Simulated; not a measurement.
Run report: GaH$_{3}$O, molecular dynamics (part 1 of 2)

- system: GaH$_{3}$O
- method: RKS PBE-D4/def2-SVP

One setting was made poor on purpose. It belongs to a series of runs on one base structure; here: dynamics from the start.

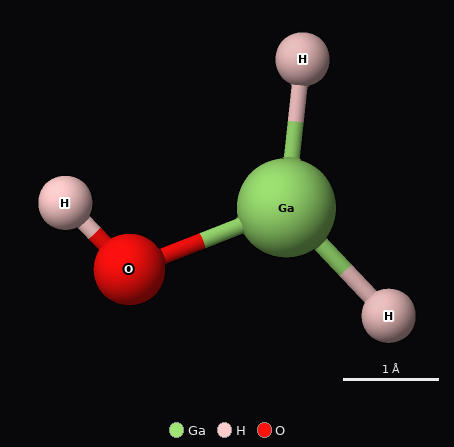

Fig. 1: The input geometry (ball-and-stick view, seen at a tilt). Sticks mark near contacts.

**Input**
```yaml
crystal:
  periodic: [false, false, false]
  atoms:
    - { symbol: Ga, position_ang: [-0.097648, -0.067755, -0.035507] }
    - { symbol: H, position_ang: [0.175555, -0.124343, 1.518067] }
    - { symbol: O, position_ang: [1.279641, -0.405437, -1.154294] }
    - { symbol: H, position_ang: [2.109821, -0.600392, -0.681891] }
    - { symbol: H, position_ang: [-1.426868, 0.246027, -0.806275] }
basis:
  gaussian: { orbitals: def2-SVP }
hamiltonian:
  xc: pbe
  dispersion: d4
md:
  timestep: 3.0
  n_steps: 40
  ensemble: nve
  temperature: 400.0
  initial_velocities: maxwell_boltzmann
  seed: 376339
```

Launched with:
```bash
dft run input.yaml --threads 1 --pin off --max-ram 2048MiB --backend cpu --events-out ev --progress --plain --runs-dir out
```

**What the program printed**
```
Engine: dft, aarch64-unknown-linux-gnu
Functional definition: PBE
  parameter kappa = 0.804
  parameter beta = 0.06672455060314922
  exchange = pbe_x(kappa = kappa, mu = beta*pi^2/3)
  correlation = pbe_c(beta = beta)
672 factors; their error is unknown
mean field evaluation 1: about -54448.3720 eV, gradient 6.5e1 eV
mean field evaluation 2: about -54363.8468 eV, gradient 1.8e2 eV
mean field evaluation 4: about -54455.2020 eV, gradient 1.7e1 eV
mean field evaluation 8: about -54455.5266 eV, gradient 2.0e-1 eV
mean field evaluation 16: about -54455.5000 eV, gradient 6.3e-5 eV
mean field -54455.49998973 eV, -2001.2027133589 hartree, gradient 6.3e-5 eV, S^2 0.000000; 0 other end points of the search recorded, 0 dependent functions left out
the calculation of the forces begins
reference -54455.50002486 eV, -2001.2027146498 hartree; 21, 21 occupied and 40, 40 virtual orbitals, 672 factors
md step     0: t =     0.00 fs  T =   400.0 K  F+E_penalty+E_count = -54455.55504969 eV  E_kin = 0.155112 eV  conserved = -54455.39993769 eV  (24 SCF iters)
these checks for a lower state are left out or cut short: starts, cluster_reference, orbital_swaps, neighbouring_geometries, increment
672 factors; their error is unknown
mean field -54455.03129969 eV, -2001.1854893175 hartree, gradient 2.1e-5 eV, S^2 0.000000; 0 other end points of the search recorded, 0 dependent functions left out
[... from here on the field's lines of each further geometry are left out, up to the last ...]
md step     1: t =     3.00 fs  T =  1178.2 K  F+E_penalty+E_count = -54455.08657462 eV  E_kin = 0.456900 eV  conserved = -54454.62967485 eV  (25 SCF iters, 7 dispersion substeps)
md step     2: t =     6.00 fs  T =  2644.3 K  F+E_penalty+E_count = -54453.00076030 eV  E_kin = 1.025420 eV  conserved = -54451.97533995 eV  (27 SCF iters, 9 dispersion substeps)
md step     3: t =     9.00 fs  T =   124.3 K  F+E_penalty+E_count = -54452.11138222 eV  E_kin = 0.048203 eV  conserved = -54452.06317889 eV  (28 SCF iters, 11 dispersion substeps)
md step     4: t =    12.00 fs  T =  2971.9 K  F+E_penalty+E_count = -54453.10943591 eV  E_kin = 1.152431 eV  conserved = -54451.95700513 eV  (28 SCF iters, 11 dispersion substeps)
md step     5: t =    15.00 fs  T =   229.1 K  F+E_penalty+E_count = -54454.24299158 eV  E_kin = 0.088852 eV  conserved = -54454.15413983 eV  (31 SCF iters, 13 dispersion substeps)
md step     6: t =    18.00 fs  T =  6324.4 K  F+E_penalty+E_count = -54452.27644459 eV  E_kin = 2.452466 eV  conserved = -54449.82397854 eV  (32 SCF iters, 13 dispersion substeps)
md step     7: t =    21.00 fs  T =  1658.6 K  F+E_penalty+E_count = -54450.63240874 eV  E_kin = 0.643177 eV  conserved = -54449.98923157 eV  (35 SCF iters, 15 dispersion substeps)
md step     8: t =    24.00 fs  T =   368.9 K  F+E_penalty+E_count = -54450.18353654 eV  E_kin = 0.143041 eV  conserved = -54450.04049532 eV  (31 SCF iters, 15 dispersion substeps)
md step     9: t =    27.00 fs  T =   129.9 K  F+E_penalty+E_count = -54450.08641952 eV  E_kin = 0.050377 eV  conserved = -54450.03604202 eV  (30 SCF iters, 15 dispersion substeps)
md step    10: t =    30.00 fs  T =   864.7 K  F+E_penalty+E_count = -54450.35491668 eV  E_kin = 0.335318 eV  conserved = -54450.01959864 eV  (31 SCF iters, 15 dispersion substeps)
md step    11: t =    33.00 fs  T =  3483.7 K  F+E_penalty+E_count = -54451.29424731 eV  E_kin = 1.350925 eV  conserved = -54449.94332259 eV  (32 SCF iters, 15 dispersion substeps)
md step    12: t =    36.00 fs  T = 11340.7 K  F+E_penalty+E_count = -54454.25595063 eV  E_kin = 4.397707 eV  conserved = -54449.85824391 eV  (29 SCF iters, 15 dispersion substeps)
md step    13: t =    39.00 fs  T = 657640265.9 K  F+E_penalty+E_count = -54025.38999808 eV  E_kin = 255019.740199 eV  conserved = 200994.35020139 eV  (67 SCF iters, 19 dispersion substeps)
md step    14: t =    42.00 fs  T = 2643880602.1 K  F+E_penalty+E_count = -54442.83804222 eV  E_kin = 1025244.011394 eV  conserved = 970801.17335177 eV  (1014 SCF iters)
md step    15: t =    45.00 fs  T = 2643880536.0 K  F+E_penalty+E_count = -54442.81160306 eV  E_kin = 1025243.985783 eV  conserved = 970801.17417972 eV  (237 SCF iters)
md step    16: t =    48.00 fs  T = 2643880502.0 K  F+E_penalty+E_count = -54442.79522409 eV  E_kin = 1025243.972606 eV  conserved = 970801.17738171 eV  (186 SCF iters)
md step    17: t =    51.00 fs  T = 2643880570.6 K  F+E_penalty+E_count = -54442.82855841 eV  E_kin = 1025243.999188 eV  conserved = 970801.17062966 eV  (250 SCF iters)
md step    18: t =    54.00 fs  T = 2643880555.2 K  F+E_penalty+E_count = -54442.82271358 eV  E_kin = 1025243.993221 eV  conserved = 970801.17050772 eV  (257 SCF iters)
md step    19: t =    57.00 fs  T = 2643880474.8 K  F+E_penalty+E_count = -54442.78416363 eV  E_kin = 1025243.962065 eV  conserved = 970801.17790120 eV  (188 SCF iters)
md step    20: t =    60.00 fs  T = 2643880504.9 K  F+E_penalty+E_count = -54442.80354413 eV  E_kin = 1025243.973736 eV  conserved = 970801.17019189 eV  (152 SCF iters)
md step    21: t =    63.00 fs  T = 2643880481.9 K  F+E_penalty+E_count = -54442.79235674 eV  E_kin = 1025243.964812 eV  conserved = 970801.17245536 eV  (211 SCF iters)
md step    22: t =    66.00 fs  T = 2643880429.0 K  F+E_penalty+E_count = -54442.76639268 eV  E_kin = 1025243.944294 eV  conserved = 970801.17790151 eV  (128 SCF iters)
md step    23: t =    69.00 fs  T = 2643880498.0 K  F+E_penalty+E_count = -54442.79811108 eV  E_kin = 1025243.971039 eV  conserved = 970801.17292765 eV  (175 SCF iters)
md step    24: t =    72.00 fs  T = 2643880548.2 K  F+E_penalty+E_count = -54442.82139278 eV  E_kin = 1025243.990503 eV  conserved = 970801.16911070 eV  (129 SCF iters)
md step    25: t =    75.00 fs  T = 2643880507.3 K  F+E_penalty+E_count = -54442.79645637 eV  E_kin = 1025243.974649 eV  conserved = 970801.17819273 eV  (111 SCF iters)
md step    26: t =    78.00 fs  T = 2643880559.4 K  F+E_penalty+E_count = -54442.82518674 eV  E_kin = 1025243.994848 eV  conserved = 970801.16966124 eV  (224 SCF iters)
md step    27: t =    81.00 fs  T = 2643880541.1 K  F+E_penalty+E_count = -54442.81700482 eV  E_kin = 1025243.987762 eV  conserved = 970801.17075764 eV  (174 SCF iters)
md step    28: t =    84.00 fs  T = 2643880438.8 K  F+E_penalty+E_count = -54442.77008041 eV  E_kin = 1025243.948086 eV  conserved = 970801.17800523 eV  (171 SCF iters)
md step    29: t =    87.00 fs  T = 2643880463.3 K  F+E_penalty+E_count = -54442.78322380 eV  E_kin = 1025243.957570 eV  conserved = 970801.17434618 eV  (170 SCF iters)
md step    30: t =    90.00 fs  T = 2643880505.8 K  F+E_penalty+E_count = -54442.80598950 eV  E_kin = 1025243.974056 eV  conserved = 970801.16806670 eV  (107 SCF iters)
md step    31: t =    93.00 fs  T = 2643880436.3 K  F+E_penalty+E_count = -54442.76834848 eV  E_kin = 1025243.947136 eV  conserved = 970801.17878740 eV  (140 SCF iters)
md step    32: t =    96.00 fs  T = 2643880502.8 K  F+E_penalty+E_count = -54442.80152857 eV  E_kin = 1025243.972911 eV  conserved = 970801.17138233 eV  (176 SCF iters)
md step    33: t =    99.00 fs  T = 2643880560.3 K  F+E_penalty+E_count = -54442.82665226 eV  E_kin = 1025243.995200 eV  conserved = 970801.16854810 eV  (173 SCF iters)
md step    34: t =   102.00 fs  T = 2643880481.9 K  F+E_penalty+E_count = -54442.78736220 eV  E_kin = 1025243.964804 eV  conserved = 970801.17744194 eV  (144 SCF iters)
md step    35: t =   105.00 fs  T = 2643880509.7 K  F+E_penalty+E_count = -54442.80049260 eV  E_kin = 1025243.975586 eV  conserved = 970801.17509293 eV  (172 SCF iters)
md step    36: t =   108.00 fs  T = 2643880565.3 K  F+E_penalty+E_count = -54442.83117532 eV  E_kin = 1025243.997140 eV  conserved = 970801.16596499 eV  (108 SCF iters)
md step    37: t =   111.00 fs  T = 2643880447.6 K  F+E_penalty+E_count = -54442.77277545 eV  E_kin = 1025243.951494 eV  conserved = 970801.17871892 eV  (181 SCF iters)
md step    38: t =   114.00 fs  T = 2643880463.8 K  F+E_penalty+E_count = -54442.78558779 eV  E_kin = 1025243.957786 eV  conserved = 970801.17219861 eV  (106 SCF iters)
md step    39: t =   117.00 fs  T = 2643880512.0 K  F+E_penalty+E_count = -54442.80813570 eV  E_kin = 1025243.976474 eV  conserved = 970801.16833854 eV  (144 SCF iters)
the calculation of the forces begins
reference -54442.74777120 eV, -2000.7340779719 hartree; 21, 21 occupied and 40, 40 virtual orbitals, 672 factors
672 factors; their error is unknown
mean field evaluation 928: about -54414.6433 eV, gradient 7.7e1 eV
mean field evaluation 960: about -54442.7423 eV, gradient 5.8e-1 eV
mean field evaluation 992: about -54442.7477 eV, gradient 4.4e-4 eV
mean field evaluation 1024: about -54439.5563 eV, gradient 8.3e0 eV
mean field evaluation 1056: about -54442.7477 eV, gradient 1.2e-2 eV
mean field -54442.74771353 eV, -2000.7340758526 hartree, gradient 8.0e-9 eV, S^2 0.000000; 11 other end points of the search recorded, 0 dependent functions left out
the calculation of the forces begins
reference -54442.74777120 eV, -2000.7340779719 hartree; 21, 21 occupied and 40, 40 virtual orbitals, 672 factors
md step    40: t =   120.00 fs  T = 2643880426.1 K  F+E_penalty+E_count = -54442.76510312 eV  E_kin = 1025243.943176 eV  conserved = 970801.17807335 eV  (743 SCF iters)
```

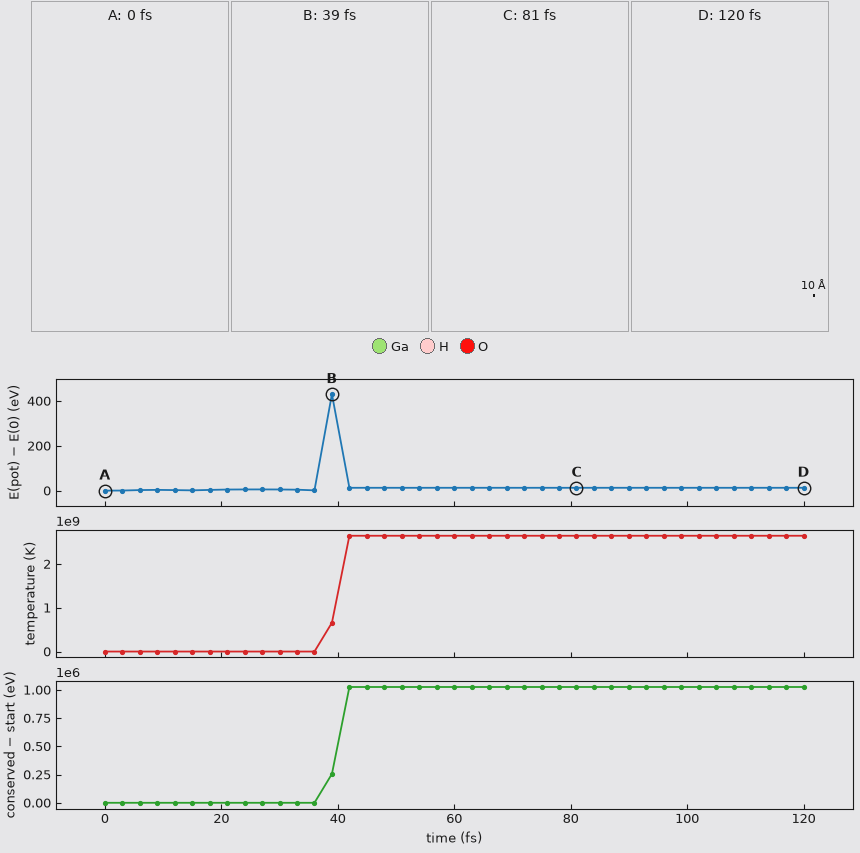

Fig. 2: Frames of the molecular dynamics (ball-and-stick, seen at a tilt) above the curves, on which the letters mark them. The trajectory kept here has 41 frames over 120 fs. The temperature starts at 400 K, ranges from 124 to 2643880602 K and averages 2643880494 K over the second half. The potential energy ends 12.790 eV above its first value. The conserved quantity stays within 1e+06 eV. After an unweighted best fit of the last frame on the first, the root-mean-square displacement is 4479.35 Å, and H4 has moved furthest (8942.52 Å).

```
Total energy: -54442.76516079 eV, -2000.7347170274 hartree
Atom 0 at    -0.068092    -0.068086    -0.096147 Å, force    -0.493925    -0.007805    -0.251512 eV/Å
Atom 1 at     1.027558    -0.227378     1.091962 Å, force    -0.369646    -0.032117    -0.094429 eV/Å
Atom 2 at  -536.823791   264.283108  -349.294284 Å, force     0.000003     0.000004     0.000001 eV/Å
Atom 3 at  8540.296732 -4201.117905  5529.187564 Å, force     0.000000     0.000000     0.000000 eV/Å
Atom 4 at    -1.719698    -0.253381    -0.368991 Å, force     0.863567     0.039918     0.345940 eV/Å
Dipole moment:  -349.055065   171.628285  -225.605386 e Å
```

**Trajectory as extended XYZ (Å, eV, eV/Å), 36 of the 41 frames kept, from step=0 to step=40**
```
5
Properties=species:S:1:pos:R:3:forces:R:3 step=0 time_fs=0.0 energy=-54455.55505 temperature=400.0
Ga   -0.0976   -0.0678   -0.0355   -0.0055  -0.0006   0.0029
H     0.1756   -0.1243    1.5181    0.0015   0.0006  -0.0019
O     1.2796   -0.4054   -1.1543    0.0015   0.0012   0.0020
H     2.1098   -0.6004   -0.6819    0.0012  -0.0012  -0.0020
H    -1.4269    0.2460   -0.8063    0.0014   0.0000  -0.0009
5
Properties=species:S:1:pos:R:3:forces:R:3 step=1 time_fs=3.0 energy=-54455.08658 temperature=1178.2
Ga   -0.0992   -0.0683   -0.0322    0.0871   0.0514  -1.4224
H     0.1504   -0.1048    1.4466    0.2158  -0.0598   1.1861
O     1.2902   -0.4101   -1.1575   -7.5760   1.3720  -3.6293
H     2.0405   -0.5405   -0.7565    7.3483  -1.3308   3.8826
H    -1.3916    0.2779   -0.8404   -0.0753  -0.0327  -0.0170
5
Properties=species:S:1:pos:R:3:forces:R:3 step=2 time_fs=6.0 energy=-54453.00076 temperature=2644.3
Ga   -0.1007   -0.0688   -0.0306    0.2461   0.1067  -0.5455
H     0.1438   -0.0905    1.4772    0.0419  -0.0411   0.6993
O     1.2596   -0.4074   -1.1804    4.5292  -0.6249   2.0371
H     2.6045   -0.5952   -0.4964   -4.6975   0.6200  -2.1583
H    -1.3628    0.3069   -0.8759   -0.1198  -0.0607  -0.0327
5
Properties=species:S:1:pos:R:3:forces:R:3 step=3 time_fs=9.0 energy=-54452.11138 temperature=124.3
Ga   -0.1018   -0.0691   -0.0297    0.4864   0.1293   0.4319
H     0.1409   -0.0797    1.5682   -0.1721  -0.0331  -0.5346
O     1.2536   -0.4080   -1.1923    3.6953  -0.4446   1.8441
H     2.7641   -0.5967   -0.4221   -3.9542   0.4520  -1.8265
H    -1.3443    0.3307   -0.9143   -0.0554  -0.1036   0.0850
5
Properties=species:S:1:pos:R:3:forces:R:3 step=5 time_fs=15.0 energy=-54454.24299 temperature=229.1
Ga   -0.1023   -0.0692   -0.0263    0.4994   0.1547  -0.6013
H     0.0902   -0.0683    1.5766    0.0039  -0.0891  -0.5323
O     1.3056   -0.4166   -1.1823  -15.3593   1.6177  -7.4819
H     1.9924   -0.4801   -0.7856   14.8669  -1.5358   8.3352
H    -1.3142    0.3475   -0.9569   -0.0110  -0.1474   0.2803
5
Properties=species:S:1:pos:R:3:forces:R:3 step=6 time_fs=18.0 energy=-54452.27645 temperature=6324.4
Ga   -0.1016   -0.0690   -0.0250    0.5191   0.0868  -1.0048
H     0.0576   -0.0725    1.4944    0.0827  -0.0692   0.6357
O     1.2601   -0.4133   -1.2111    3.5515  -0.2274   2.6733
H     2.6828   -0.5334   -0.3476   -3.8999   0.2655  -2.2844
H    -1.2988    0.3368   -0.9442   -0.2534  -0.0556  -0.0198
5
Properties=species:S:1:pos:R:3:forces:R:3 step=7 time_fs=21.0 energy=-54450.63241 temperature=1658.6
Ga   -0.1003   -0.0686   -0.0249    0.6595  -0.0306  -1.4225
H     0.0321   -0.0827    1.4669    0.0893  -0.0494   1.1031
O     1.2340   -0.4113   -1.2254    1.8368  -0.0595   1.8444
H     3.0375   -0.5638   -0.1063   -2.2402   0.1377  -1.3862
H    -1.3053    0.3213   -0.9333   -0.3453   0.0018  -0.1388
5
Properties=species:S:1:pos:R:3:forces:R:3 step=8 time_fs=24.0 energy=-54450.18354 temperature=368.9
Ga   -0.0981   -0.0683   -0.0267    0.4895  -0.0466  -0.5229
H     0.0143   -0.0972    1.5344   -0.0163  -0.0068   0.0100
O     1.2177   -0.4096   -1.2296    1.2875  -0.0096   1.5319
H     3.1993   -0.5824    0.0156   -1.6535   0.1019  -1.0639
H    -1.3414    0.3059   -0.9343   -0.1072  -0.0390   0.0448
```

Timing: the PBE-D4/def2-SVP dynamics run behind this (5 atoms in its input) took 2.6 min of wall time on one thread of Arm Neoverse V2, with a peak memory of 0.1 GiB. The host was shared, so the time is rough. The program was a development build.
